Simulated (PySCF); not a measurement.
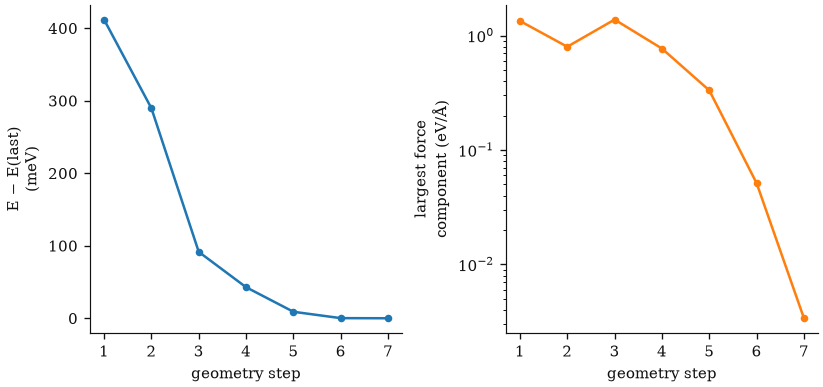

History of a geometry optimisation. The start has point group C2v, which is kept. A held symmetry can leave a saddle point.

- system: Cr2F molecule (charge +1)
- method: RKS-based B3LYP, F def2-SVP, Cr def2-SVP; non-relativistic Hamiltonian; density fitting in PySCF

> How did the optimisation end?

The optimisation met its thresholds at geometry 7, counting the start as the first. The energy fell by about 410 meV from the first step to the last. The largest force component goes from about 1.3 eV/Å at the start to 3 × 10⁻³ eV/Å at the end.

Run time: the PySCF run behind this (3 atoms in its input) took 7.2 s of wall time on 4 threads (processor not recorded).
